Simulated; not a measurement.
# Ti4Ru: what a guessed cell relaxes into, part 2 of 3

The task: take a trial cell of Ti4Ru to zero force and stress.

DFT PBE, scalar-relativistic, plane waves, PAW.

### Step 3. A loose first relaxation

The input, input.yaml:

```yaml
crystal:
  lattice:
    - [3.68292318, 0.0, 0.0]
    - [-1.84146159, 3.18950503, 0.0]
    - [0.0, 0.0, 5.99684205]
  atoms:
    - { symbol: Ti, position: [0.33333333, 0.66666667, 0.9661358] }
    - { symbol: Ti, position: [0.66666667, 0.33333333, 0.9661358] }
    - { symbol: Ti, position: [0.33333333, 0.66666667, 0.40734591] }
    - { symbol: Ti, position: [0.66666667, 0.33333333, 0.40734591] }
    - { symbol: Ru, position: [0.0, 0.0, 0.55824249] }
basis:
  ecutwfc: 420
kpoints:
  mp_grid: { grid: [6, 6, 4] }
hamiltonian:
  xc: pbe
scf:
  occupations: { method: gaussian, width: 0.1 }
  lower_state_search: "off"
output:
  forces: true
  stress: true
  eigenvalues: true
relax:
  adjacent_minimum: "off"
  f_tol: 0.04
  max_steps: 70
  cell: { stress_tol: 0.4 }
```

On the command line:

```
> dft run input.yaml --threads 1 --pin off --max-ram 2560MiB --backend cpu --events-out ev --progress --plain --runs-dir out
```

Output:

```text
Warning: RAYON_NUM_THREADS=1 ignored (pool sized by the plan → 1); use --threads N
Engine: dft, x86_64-unknown-linux-gnu
Pseudopotentials: kind: paw
Pseudopotential: Ti, paw, valence charge 12, recommended cutoff 420 eV (normal), Ti.paw
Pseudopotential: Ru, paw, valence charge 16, recommended cutoff 420 eV (normal), Ru.paw
Functional definition: PBE
  parameter kappa = 0.804
  parameter beta = 0.06672455060314922
  exchange = pbe_x(kappa = kappa, mu = beta*pi^2/3)
  correlation = pbe_c(beta = beta)
Crystal: 5 atoms, lattice volume = 70.443 Å³
Basis set: ecut = 420 eV, 1389 PW (Γ), exchange–correlation on 50×50×90 points (8 copies of the dense FFT grid, shifted against one another)
Bands: 39, of which v1, the nominal top of the filled ones, is band 32 counted from 1 (31 counted from 0)
Symmetry: 12 space group operations
Space group: P6mm (ITA 183), of the structure as read, at distance tolerance 4.1e-5 Å
k-points: 21 of 144 (time reversal used)
Non-local potential: Ti, projectors of the file, l = 0: 3, l = 1: 2, l = 2: 3, l = 3: 1
Non-local potential: Ru, projectors of the file, l = 0: 3, l = 1: 2, l = 2: 2, l = 3: 1
PAW form: soft (Blöchl's): semilocal exchange-correlation on the pseudo side does not see the compensation charge
PAW one-centre angular grid: Ti, 590 points (default); XC on 64 Gauss nodes
PAW one-centre angular grid: Ru, 590 points (default); XC on 64 Gauss nodes
Initial density: superposition of atomic densities (neutral atoms: chi_scale 0, normalization atom), corrected by the library's trained network
Initial wavefunctions: pseudopotential atomic-orbital guess
Functional: x = pbe(κ = 0.804, μ = 0.2195149727645171), c = pbe(β = 0.06672455060314922)
SCF iter   1: F=—  HF=-15867.868672 eV  |F-HF|=—  |Δ(HF+E_count)|=         —  Δρ=3.61e-2  dr2=2.48e0  ethr=1.77e-3  ⟨swp⟩=4.6  Hψ=2805  notcnv=0
preconditioner: auto → Kerker (q_TF=auto, 2.685 Å⁻¹)  [metal: Δε(μ)=0.018 eV  Ē_g=3.849 eV  σ=0.100 eV  W_gap=0.10  n_scr=22 (ndim 8)  ℏωp=21.7 eV  f_vac=0.000  D(μ)=5.81/eV (n_scr^D=66)]
SCF iter   2: F=—  HF=-15867.715908 eV  |F-HF|=—  |Δ(HF+E_count)|=   1.53e-1  Δρ=2.03e-2  dr2=8.80e-1  ethr=1.77e-3  ⟨swp⟩=2.0  Hψ=1075  notcnv=0  defer=36
SCF iter   3: F=—  HF=-15867.653051 eV  |F-HF|=—  |Δ(HF+E_count)|=   6.29e-2  Δρ=7.47e-3  dr2=9.77e-2  ethr=1.38e-3  ⟨swp⟩=2.0  Hψ=948  notcnv=0  defer=36
SCF iter   4: F=—  HF=-15867.649740 eV  |F-HF|=—  |Δ(HF+E_count)|=   3.31e-3  Δρ=2.66e-3  dr2=1.40e-2  ethr=1.53e-4  ⟨swp⟩=1.1  Hψ=903  notcnv=0  defer=35
SCF iter   5: F=—  HF=-15867.648558 eV  |F-HF|=—  |Δ(HF+E_count)|=   1.18e-3  Δρ=7.99e-4  dr2=1.56e-3  ethr=2.19e-5  ⟨swp⟩=1.0  Hψ=814  notcnv=0  defer=35
SCF iter   6: F=—  HF=-15867.648411 eV  |F-HF|=—  |Δ(HF+E_count)|=   1.47e-4  Δρ=1.93e-4  dr2=8.03e-5  ethr=2.44e-6  ⟨swp⟩=1.3  Hψ=801  notcnv=0  defer=35
SCF iter   7: F=—  HF=-15867.648152 eV  |F-HF|=—  |Δ(HF+E_count)|=   2.59e-4  Δρ=3.80e-5  dr2=1.34e-6  ethr=1.25e-7  ⟨swp⟩=2.0  Hψ=972  notcnv=0  defer=35
SCF iter   8: F=-15867.648152 eV  HF=-15867.648152 eV  |F-HF|=5.18e-8  |Δ(HF+E_count)|=   3.98e-9  Δρ=1.01e-5  dr2=9.26e-8  ethr=1.56e-10  ⟨swp⟩=8.9  Hψ=3931  notcnv=0
SCF 1 converged in 8 iterations: F = -15867.648152 eV  dr2 = 9.26e-8
relax step   1: F+E_penalty+E_count = -15867.64815191 eV  Δ(F+E_penalty+E_count) = +0.000e0 eV  max|allowed force component| = 7.011e0 eV/Å  Δτ_max = 0.0000 Å  P = +53.804 GPa  Ω = 70.443 Å³  (8 SCF iters, dr2 threshold 1.00e-7 eV, accepted)
Crystal: 5 atoms, lattice volume = 76.848 Å³
Basis set: ecut = 420 eV, 1495 PW (Γ), exchange–correlation on 50×50×90 points (8 copies of the dense FFT grid, shifted against one another)
Initial density: handed on by an earlier stage of this run
Initial wavefunctions: those handed on with the density
SCF iter   1: F=—  HF=-15871.692794 eV  |F-HF|=—  |Δ(HF+E_count)|=         —  Δρ=4.58e-2  dr2=4.49e0  ethr=3.10e-3  ⟨swp⟩=8.5  Hψ=3496  notcnv=0
preconditioner: auto → Kerker (q_TF=auto, 2.646 Å⁻¹)  [metal: Δε(μ)=0.012 eV  Ē_g=3.568 eV  σ=0.100 eV  W_gap=0.07  n_scr=22 (ndim 8)  ℏωp=20.8 eV  f_vac=0.000  D(μ)=7.06/eV (n_scr^D=96)]
SCF iter   2: F=—  HF=-15871.360518 eV  |F-HF|=—  |Δ(HF+E_count)|=   3.32e-1  Δρ=2.29e-2  dr2=1.30e0  ethr=3.10e-3  ⟨swp⟩=2.0  Hψ=1087  notcnv=0  defer=30
SCF iter   3: F=—  HF=-15871.199697 eV  |F-HF|=—  |Δ(HF+E_count)|=   1.61e-1  Δρ=3.47e-3  dr2=3.30e-2  ethr=2.04e-3  ⟨swp⟩=2.0  Hψ=1090  notcnv=0  defer=30
SCF iter   4: F=—  HF=-15871.194687 eV  |F-HF|=—  |Δ(HF+E_count)|=   5.01e-3  Δρ=1.10e-3  dr2=2.09e-3  ethr=5.16e-5  ⟨swp⟩=2.2  Hψ=1229  notcnv=0  defer=23
SCF iter   5: F=—  HF=-15871.194425 eV  |F-HF|=—  |Δ(HF+E_count)|=   2.62e-4  Δρ=4.12e-4  dr2=1.60e-4  ethr=3.26e-6  ⟨swp⟩=2.0  Hψ=1151  notcnv=0  defer=23
SCF iter   6: F=—  HF=-15871.194296 eV  |F-HF|=—  |Δ(HF+E_count)|=   1.29e-4  Δρ=1.31e-4  dr2=2.05e-5  ethr=2.50e-7  ⟨swp⟩=2.3  Hψ=1208  notcnv=0  defer=23
SCF iter   7: F=—  HF=-15871.194294 eV  |F-HF|=—  |Δ(HF+E_count)|=   1.37e-6  Δρ=4.23e-5  dr2=2.46e-6  ethr=3.21e-8  ⟨swp⟩=2.0  Hψ=973  notcnv=0  defer=23
SCF iter   8: F=-15871.194294 eV  HF=-15871.194294 eV  |F-HF|=1.27e-7  |Δ(HF+E_count)|=   9.95e-8  Δρ=1.51e-5  dr2=2.98e-7  ethr=7.81e-10  ⟨swp⟩=9.8  Hψ=3448  notcnv=0
SCF 2 converged in 8 iterations: F = -15871.194294 eV  dr2 = 2.98e-7
relax step   2: F+E_penalty+E_count = -15871.19429427 eV  Δ(F+E_penalty+E_count) = -3.546e0 eV  max|allowed force component| = 3.692e0 eV/Å  Δτ_max = 0.1712 Å  P = +25.658 GPa  Ω = 76.848 Å³  energy of the carried Pulay correction = -3.381e-3 eV  (8 SCF iters, dr2 threshold 5.00e-7 eV, accepted)
Crystal: 5 atoms, lattice volume = 80.104 Å³
Basis set: ecut = 420 eV, 1567 PW (Γ), exchange–correlation on 50×50×90 points (8 copies of the dense FFT grid, shifted against one another)
SCF iter   1: F=—  HF=-15873.580683 eV  |F-HF|=—  |Δ(HF+E_count)|=         —  Δρ=3.60e-2  dr2=2.82e0  ethr=3.10e-3  ⟨swp⟩=9.0  Hψ=3700  notcnv=0
preconditioner: auto → Kerker (q_TF=auto, 2.628 Å⁻¹)  [metal: Δε(μ)=0.032 eV  Ē_g=3.318 eV  σ=0.100 eV  W_gap=0.18  n_scr=22 (ndim 8)  ℏωp=20.3 eV  f_vac=0.002  D(μ)=7.38/eV (n_scr^D=96)]
SCF iter   2: F=—  HF=-15873.345937 eV  |F-HF|=—  |Δ(HF+E_count)|=   2.35e-1  Δρ=1.87e-2  dr2=8.59e-1  ethr=3.10e-3  ⟨swp⟩=2.0  Hψ=1097  notcnv=0  defer=21
SCF iter   3: F=—  HF=-15873.230498 eV  |F-HF|=—  |Δ(HF+E_count)|=   1.15e-1  Δρ=3.01e-3  dr2=1.59e-2  ethr=1.34e-3  ⟨swp⟩=2.0  Hψ=1122  notcnv=0  defer=21
SCF iter   4: F=—  HF=-15873.228950 eV  |F-HF|=—  |Δ(HF+E_count)|=   1.55e-3  Δρ=9.67e-4  dr2=1.34e-3  ethr=2.49e-5  ⟨swp⟩=2.0  Hψ=1216  notcnv=0  defer=19
SCF iter   5: F=—  HF=-15873.228852 eV  |F-HF|=—  |Δ(HF+E_count)|=   9.86e-5  Δρ=3.24e-4  dr2=1.24e-4  ethr=2.10e-6  ⟨swp⟩=2.0  Hψ=1091  notcnv=0  defer=19
SCF iter   6: F=—  HF=-15873.228956 eV  |F-HF|=—  |Δ(HF+E_count)|=   1.04e-4  Δρ=9.02e-5  dr2=1.01e-5  ethr=1.94e-7  ⟨swp⟩=2.0  Hψ=1281  notcnv=0  defer=19
SCF iter   7: F=—  HF=-15873.228956 eV  |F-HF|=—  |Δ(HF+E_count)|=   1.61e-7  Δρ=2.59e-5  dr2=7.99e-7  ethr=1.57e-8  ⟨swp⟩=2.0  Hψ=1012  notcnv=0  defer=19
SCF iter   8: F=-15873.228956 eV  HF=-15873.228956 eV  |F-HF|=3.70e-8  |Δ(HF+E_count)|=   1.50e-8  Δρ=9.11e-6  dr2=1.15e-7  ethr=7.81e-10  ⟨swp⟩=9.0  Hψ=3673  notcnv=0
SCF 3 converged in 8 iterations: F = -15873.228956 eV  dr2 = 1.15e-7
relax step   3: F+E_penalty+E_count = -15873.22895571 eV  Δ(F+E_penalty+E_count) = -2.035e0 eV  max|allowed force component| = 1.612e0 eV/Å  Δτ_max = 0.1665 Å  P = +13.616 GPa  Ω = 80.104 Å³  energy of the carried Pulay correction = -4.990e-3 eV  (8 SCF iters, dr2 threshold 5.00e-7 eV, accepted)
[... from here on, the SCF cycles and remarks between the steps are left out ...]
relax step   4: F+E_penalty+E_count = -15874.19633117 eV  Δ(F+E_penalty+E_count) = -9.674e-1 eV  max|allowed force component| = 9.437e-1 eV/Å  Δτ_max = 0.0997 Å  P = +6.105 GPa  Ω = 83.398 Å³  energy of the carried Pulay correction = -6.549e-3 eV  (8 SCF iters, dr2 threshold 5.00e-7 eV, accepted)
relax step   5: F+E_penalty+E_count = -15874.36033848 eV  Δ(F+E_penalty+E_count) = -1.640e-1 eV  max|allowed force component| = 4.239e-1 eV/Å  Δτ_max = 0.0871 Å  P = +2.204 GPa  Ω = 84.517 Å³  energy of the carried Pulay correction = -7.063e-3 eV  (6 SCF iters, dr2 threshold 5.00e-7 eV, accepted)
relax step   6: F+E_penalty+E_count = -15874.40157439 eV  Δ(F+E_penalty+E_count) = -4.124e-2 eV  max|allowed force component| = 1.425e-1 eV/Å  Δτ_max = 0.1075 Å  P = -2.350 GPa  Ω = 87.444 Å³  energy of the carried Pulay correction = -8.376e-3 eV  (8 SCF iters, dr2 threshold 5.00e-7 eV, accepted)
relax step   7: F+E_penalty+E_count = -15874.41429467 eV  Δ(F+E_penalty+E_count) = -1.272e-2 eV  max|allowed force component| = 2.484e-3 eV/Å  Δτ_max = 0.0081 Å  P = +0.017 GPa  Ω = 86.039 Å³  energy of the carried Pulay correction = -7.752e-3 eV  (7 SCF iters, dr2 threshold 5.00e-7 eV, accepted)
relax step   8: F+E_penalty+E_count = -15874.56837337 eV  Δ(F+E_penalty+E_count) = -1.541e-1 eV  max|allowed force component| = 1.742e-3 eV/Å  Δτ_max = 0.0000 Å  P = +3.095 GPa  Ω = 86.039 Å³  stress off target by 4.41e0 GPa  SCF on the basis re-selected at this cell (its energy is not comparable with the rows above)  (7 SCF iters)
relax step   9: F+E_penalty+E_count = -15874.60418393 eV  Δ(F+E_penalty+E_count) = -3.581e-2 eV  max|allowed force component| = 1.359e-2 eV/Å  Δτ_max = 0.0077 Å  P = +0.909 GPa  Ω = 87.797 Å³  energy of the carried Pulay correction = -3.761e-4 eV  (7 SCF iters, dr2 threshold 5.00e-7 eV, accepted)
relax step  10: F+E_penalty+E_count = -15874.60740171 eV  Δ(F+E_penalty+E_count) = -3.218e-3 eV  max|allowed force component| = 7.905e-4 eV/Å  Δτ_max = 0.0015 Å  P = -0.088 GPa  Ω = 88.623 Å³  energy of the carried Pulay correction = -5.972e-4 eV  (6 SCF iters, dr2 threshold 5.00e-7 eV, accepted)
iter 1 solved again at ethr=2.75e-7 eV; its pass at ethr=3.10e-3 eV (dr2=1.76e-4 eV) is discarded
SCF iter   1: F=—  HF=-15874.607619 eV  |F-HF|=—  |Δ(HF+E_count)|=         —  Δρ=1.94e-4  dr2=1.12e-6  ethr=2.75e-7  ⟨swp⟩=3.3  Hψ=4850  notcnv=0
preconditioner: auto → Kerker (q_TF=auto, 2.584 Å⁻¹)  [metal: Δε(μ)=0.052 eV  Ē_g=2.823 eV  σ=0.100 eV  W_gap=0.28  n_scr=22 (ndim 8)  ℏωp=19.3 eV  f_vac=0.003  D(μ)=6.79/eV (n_scr^D=84)]
SCF iter   2: F=—  HF=-15874.607759 eV  |F-HF|=—  |Δ(HF+E_count)|=   1.40e-4  Δρ=9.86e-5  dr2=3.06e-7  ethr=1.75e-9  ⟨swp⟩=2.2  Hψ=1463  notcnv=0
SCF iter   3: F=—  HF=-15874.607796 eV  |F-HF|=—  |Δ(HF+E_count)|=   3.74e-5  Δρ=4.72e-6  dr2=2.28e-8  ethr=4.77e-10  ⟨swp⟩=2.1  Hψ=1104  notcnv=0
SCF iter   4: F=—  HF=-15874.607796 eV  |F-HF|=—  |Δ(HF+E_count)|=   3.96e-8  Δρ=1.88e-6  dr2=6.81e-9  ethr=3.56e-11  ⟨swp⟩=1.8  Hψ=863  notcnv=0
iter 5 did not close the SCF: its close was put off for the readings that it lacked (scf_convergence_deferred on its scf_iter line)
SCF iter   5: F=-15874.607796 eV  HF=-15874.607796 eV  |F-HF|=3.64e-11  |Δ(HF+E_count)|=   3.00e-9  Δρ=4.55e-7  dr2=2.04e-10  ethr=1.06e-11  ⟨swp⟩=2.0  Hψ=1046  notcnv=0
SCF iter   6: F=-15874.607796 eV  HF=-15874.607796 eV  |F-HF|=3.64e-12  |Δ(HF+E_count)|=  2.91e-11  Δρ=1.39e-7  dr2=1.26e-11  ethr=1.00e-12  ⟨swp⟩=2.8  Hψ=2552  notcnv=0
SCF 11 converged in 6 iterations: F = -15874.607796 eV  dr2 = 1.26e-11
relax step  11: F+E_penalty+E_count = -15874.60779618 eV  Δ(F+E_penalty+E_count) = -3.945e-4 eV  max|allowed force component| = 1.118e-3 eV/Å  Δτ_max = 0.0000 Å  P = -0.111 GPa  Ω = 88.623 Å³  stress off target by 1.17e-1 GPa  SCF on the basis re-selected at this cell (its energy is not comparable with the rows above)  (6 SCF iters)
basis re-selected at this cell: Δ(F+E_penalty+E_count) = -3.945e-4 eV, ΔP = -0.023 GPa vs the last step (what re-selecting the basis moved, of the pressure what is left beyond the Pulay correction that the steps carried, after the strain that the cell walked since its last selection, with what the two solves' SCF thresholds leave and, on support functions, any second-order correction that the steps lacked; it is no measure of the basis error at this ecutwfc). This SCF's stress stands 1.17e-1 GPa from its target on what of the cell is left free (relax.cell.stress_tol is 4.00e-1 GPa) and its largest allowed force component is 1.12e-3 eV/Å (relax.f_tol is 4.00e-2 eV/Å): within both
SCF converged after 6 iterations
Free energy (F): -15874.607796 eV
Harris-Foulkes:  -15874.607796 eV  (|F-HF|=3.64e-12)
Internal energy: -15874.573859 eV  (E = F + TS)
E sigma→0 (E₀):  -15874.590828 eV
Entropy (-TS):   -0.033937 eV (-6.787 meV/atom)
Fermi energy:    13.452550 eV
--- Per-component energies (eV) ---
  E_band       = -817.192789
  E_kinetic    = 1610.186808
  E_local      = -5592.229279  (includes V_loc(G=0)·N_el)
  E_nonlocal   = 381.612686
  E_hartree    = 2210.966626
  E_xc         = -579.888388
  E_vxc        = -726.295715  (∫ρ·V_xc dr)
  E_paw        = -7655.352174  (= ΣΔE_a)
  E_vpaw       = -912.400957  (= ΣTr[D̂ρ^β])
  E_aug_tail   = 0.000343  (compensation charges beyond the density's cutoff)
  E_ewald      = -6249.870482
  E_smearing   = -0.033937  (= −TS)
  E_closure    = -0.000000  (closes the sum)
  Σ components = -15874.607796   (vs F -15874.607796, Δ=0.00e0)
--- Forces (eV/Å), atoms counted from 1 ---
  atom   1  Ti     0.00000000     0.00000000    -0.00072318
  atom   2  Ti     0.00000000    -0.00000000    -0.00072318
  atom   3  Ti    -0.00000000     0.00000000     0.00111794
  atom   4  Ti     0.00000000    -0.00000000     0.00111794
  atom   5  Ru    -0.00000000    -0.00000000    -0.00078864
  max |Σ_I F_I| component: 8.71e-7 eV/Å
--- Stress (GPa, compression-positive) ---
       -0.117412      -0.000000       0.000000
       -0.000000      -0.117412       0.000000
        0.000000       0.000000      -0.097700
  P = ⅓ Tr σ = -0.1108 GPa (-1.108 kbar)
--- Band table (eV; the first three rows and the last of 21) ---
  k-point 0: bands = ["-58.8909", "-43.1345", "-43.0027", "-42.8587", "-42.7372", "-28.9032", "-28.9032", "-28.8061", "-19.7822", "-19.7027", "-19.7027", "-19.5783", "-19.5783", "-19.5204", "-18.9406", "-18.9406", "-18.8917", "-18.8597", "-18.8597", "-18.7261", "7.6783", "10.2078", "10.2078", "11.0624", "11.2326", "11.2326", "11.9803", "12.3555", "13.0891", "13.0891", "13.3318", "13.5391", "13.5391", "14.5188", "14.5188", "14.6858", "14.6858", "14.8649", "14.8649"]
  k-point 1: bands = ["-58.8909", "-43.1186", "-43.0190", "-42.8442", "-42.7520", "-28.9032", "-28.9032", "-28.8061", "-19.6874", "-19.6874", "-19.6709", "-19.5940", "-19.5940", "-19.4214", "-19.0125", "-18.9302", "-18.9302", "-18.8702", "-18.8702", "-18.8323", "8.0231", "10.2859", "10.2859", "10.7194", "11.1615", "11.1615", "11.5076", "12.8893", "13.2155", "13.2155", "13.4955", "13.4955", "13.8968", "14.5102", "14.5102", "14.8955", "14.8955", "14.9046", "14.9046"]
  k-point 2: bands = ["-58.8909", "-43.0940", "-43.0441", "-42.8219", "-42.7746", "-28.9032", "-28.9032", "-28.8061", "-19.6632", "-19.6632", "-19.6185", "-19.6185", "-19.4831", "-19.2565", "-19.2099", "-19.0044", "-18.9133", "-18.9133", "-18.8873", "-18.8873", "8.5836", "9.9276", "10.3694", "10.3694", "11.0977", "11.0977", "11.5429", "13.3342", "13.3342", "13.3416", "13.4420", "13.4420", "14.4250", "14.4988", "14.4988", "14.9950", "14.9950", "15.1752", "15.2348"]
  k-point 20: bands = ["-58.8907", "-42.9597", "-42.9597", "-42.9105", "-42.9105", "-28.9044", "-28.9044", "-28.8087", "-19.7664", "-19.7155", "-19.3708", "-19.3708", "-19.2849", "-19.2849", "-19.2570", "-19.2570", "-19.1066", "-19.1066", "-18.8088", "-18.7787", "10.2657", "10.6616", "10.6616", "11.2396", "11.2396", "11.6121", "11.7593", "12.4464", "12.4464", "12.8166", "12.8252", "12.8252", "13.4376", "14.0676", "14.0676", "14.1035", "14.1035", "15.6996", "15.6996"]
--- Relaxed structure (9 steps of the walk, 9 accepted, 2 SCFs on fresh bases) ---
  F+E_penalty+E_count = -15874.60779618 eV   max|allowed force component| = 1.118e-3 eV/Å   (the final SCF, on the basis selected at the relaxed cell)
  cell:  # Å, volume = 88.6227 Å³
    - [4.3984292524485875, 0.0, 1.4884664550830853e-33]
    - [-2.1992146262242938, 3.809151469369075, -3.476025313006439e-34]
    - [2.4236449682197823e-33, 7.457369132983945e-34, 5.289553862961989]
  atoms:
    - { symbol: Ti, position: [0.3333333333333333, 0.6666666666666666, 0.9016896812004654] }
    - { symbol: Ti, position: [0.6666666666666666, 0.3333333333333333, 0.9016896812004654] }
    - { symbol: Ti, position: [0.3333333333333333, 0.6666666666666666, 0.42037461916326874] }
    - { symbol: Ti, position: [0.6666666666666666, 0.3333333333333333, 0.42037461916326874] }
    - { symbol: Ru, position: [-2.715805580423598e-34, -5.152712419966769e-34, 0.661077309272532] }
```

It took 88 s on 1 thread of Intel Xeon at 2.70GHz, shared host; peak memory 0.39 GiB.

Relaxation path:

| step | E - E(step 1) (eV/cell) | largest force component (eV/Å) | pressure (GPa) | volume (Å³) |
| --- | --- | --- | --- | --- |
| 1 | 0.0000 | 7.0111 | 53.80 | 70.44 |
| 2 | -3.5461 | 3.6925 | 25.66 | 76.85 |
| 3 | -5.5808 | 1.6123 | 13.62 | 80.10 |
| 4 | -6.5482 | 0.9437 | 6.10 | 83.40 |
| 5 | -6.7122 | 0.4239 | 2.20 | 84.52 |
| 6 | -6.7534 | 0.1425 | -2.35 | 87.44 |
| 7 | -6.7661 | 0.0025 | 0.02 | 86.04 |
| 8 | -6.9202 | 0.0017 | 3.10 | 86.04 |
| 9 | -6.9560 | 0.0136 | 0.91 | 87.80 |
| 10 | -6.9592 | 0.0008 | -0.09 | 88.62 |
| 11 | -6.9596 | 0.0011 | -0.11 | 88.62 |

Step 1 is the start. Steps 8, 11 each repeat the geometry before them on a plane-wave basis chosen anew, so the energy can jump there without any move.

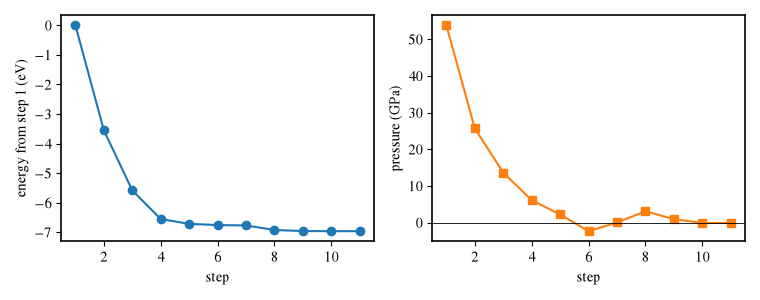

Energy and pressure along the relaxation.

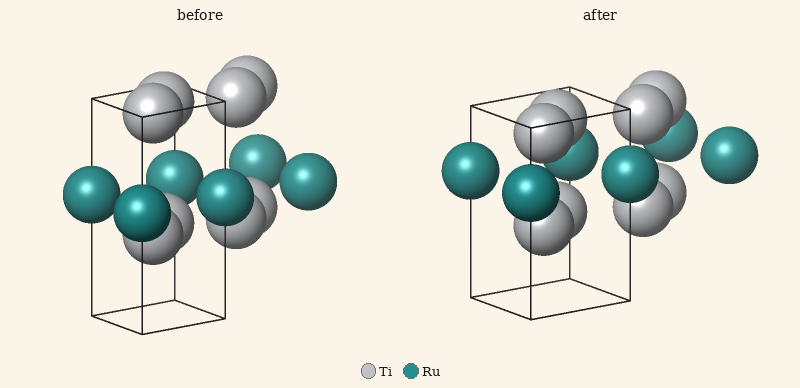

The structure before (left) and after (right) the relaxation, drawn at the same scale.

|  | before | after | change |
| --- | --- | --- | --- |
| a (Å) | 3.683 | 4.398 | +19.4 % |
| b (Å) | 3.683 | 4.398 | +19.4 % |
| c (Å) | 5.997 | 5.290 | -11.8 % |
| volume (Å³/atom) | 14.09 | 17.72 | +25.8 % |
| shortest distance (Å) | 2.126 | 2.539 | +19.4 % |
| space group (0.01 Å) | P6mm | P6/mmm | changed |

### Step 4. Spin check on a coarse mesh

The input, input.yaml:

```yaml
crystal:
  lattice:
    - [4.3984292524, 0.0, 0.0]
    - [-2.1992146262, 3.8091514694, 0.0]
    - [0.0, 0.0, 5.289553863]
  atoms:
    - { symbol: Ti, position: [0.3333333333, 0.6666666667, 0.7406123719], spin: 1.0 }
    - { symbol: Ti, position: [0.6666666667, 0.3333333333, 0.7406123719], spin: 1.0 }
    - { symbol: Ti, position: [0.3333333333, 0.6666666667, 0.2593876281], spin: 1.0 }
    - { symbol: Ti, position: [0.6666666667, 0.3333333333, 0.2593876281], spin: 1.0 }
    - { symbol: Ru, position: [0.0, 0.0, 0.5], spin: 1.0 }
basis:
  ecutwfc: 420
kpoints:
  mp_grid: { grid: [6, 6, 4] }
hamiltonian:
  xc: pbe
scf:
  occupations: { method: gaussian, width: 0.1 }
  lower_state_search: "off"
output:
  forces: true
  stress: true
  eigenvalues: true
  populations: true
magnetization:
  spin_polarized: true
```

On the command line:

```
> dft run input.yaml --threads 1 --pin off --max-ram 2560MiB --backend cpu --events-out ev --progress --plain --runs-dir out
```

Output, shortened:

```text
[...]
SCF converged after 18 iterations
Magnetization: -0.0000 μB (32.0000 up, 32.0000 down)
Absolute magnetization: 0.0000 μB (∫|ρ↑−ρ↓|, with the PAW one-centre terms)
Spin contamination: 0.0000 ħ² per cell (⟨S²⟩ above its minimum at these occupations)
[...]
        0.000000      -0.111821       0.000000
        0.000000       0.000000      -0.089778
  P = ⅓ Tr σ = -0.1045 GPa (-1.045 kbar)
--- Band table (eV; the first three rows and the last of 42) ---
[...]
--- Löwdin populations: 5 sites ---
  site symbol       q [e]    m [muB]
     0     Ti     11.8546    -0.0000
     1     Ti     11.8546    -0.0000
     2     Ti     11.8546    -0.0000
     3     Ti     11.8546    -0.0000
     4     Ru     16.1488     0.0000
  spilling = 0.006763 (of n_electrons = 64.000000)
```

Run time: 34 s. Hardware: 1 thread of Intel Xeon at 2.70GHz, shared host; peak memory 0.45 GiB.

Site by site:

| atom | Löwdin electrons |
| --- | --- |
| Ti1 | 11.85 |
| Ti2 | 11.85 |
| Ti3 | 11.85 |
| Ti4 | 11.85 |
| Ru5 | 16.15 |

The Löwdin counts miss 0.43 of the 64 electrons, which the atomic orbitals do not span, so they are no charges.

The same cell is solved with trial moments on Ru and Ti. The largest site moment that stays is 0.00 μB and the cell's total 0.00 μB. The workflow keeps spin only above 0.25 μB on a site, so the next run goes without spin.

(Part 2 of 3 ends here.)
